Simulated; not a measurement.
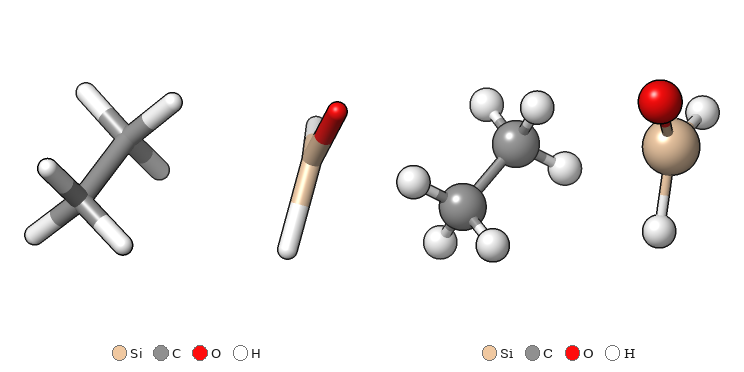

Both panels show the same species.

The computed structure is the end point of a PBE0-D4/def2-TZVP optimisation.

Question: What is the molecular formula?

Answer: C2H8OSi, 12 atoms: 2 carbon, 8 hydrogen, 1 oxygen and 1 silicon. Judged by distances it falls into 2 fragments: H2OSi, C2H6.

Question: Count the bonded pairs by element.

Answer: 6 C–H, 2 Si–H, 1 C–C, 1 O–Si. Sticks follow a distance rule.

The PBE0-D4/def2-TZVP run behind this (12 atoms in its input) took 95 s on 4 threads of Intel Xeon Platinum 8175M. The host was shared with other jobs. The program was a development build.
